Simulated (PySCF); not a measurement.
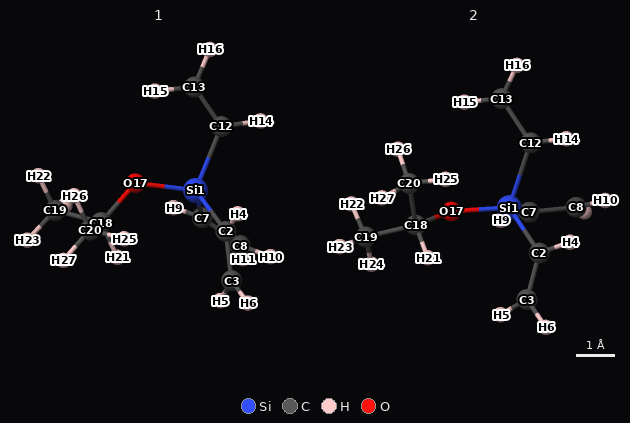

Two geometries of C$_{9}$H$_{16}$OSi, drawn at one scale. One is the start of a relaxation, the other its converged end. A ball-and-stick model, seen at a tilt.

The calculation used PBE0-D3(BJ)/def2-SVP geometry optimisation, gas phase (PySCF). 

Question: Which of the two is the end point?

Answer: Structure 1 is the relaxed one. The start comes from GFN2-xTB. Its atoms were then displaced at random by about 0.03 Å. The largest moves after the best rigid fit, 1.75 Å, are those of H24 and H27. By element the largest moves are H 1.75 Å, C 1.26 Å, O 0.96 Å, Si 0.51 Å. Some distances before and after: Si1–C12 1.978 → 1.861 Å, Si1–O17 1.569 → 1.673 Å, C8–H11 1.001 → 1.096 Å, C19–H23 1.007 → 1.101 Å. Among the angles between lasting bonds that change: C2–Si1–C12 102.8° → 110.9°, C18–C20–H25 102.4° → 110.4°, H15–C13–H16 125.0° → 117.0°. Among other motions, groups turn about Si1–O17 by about 90°, Si1–C2 by about 50°, Si1–C7 by about 35°. The energy falls by 1.658 eV in 34 geometry steps. The run took 7 min on 2 threads of AMD EPYC 9R45 96-Core Processor (shared host).
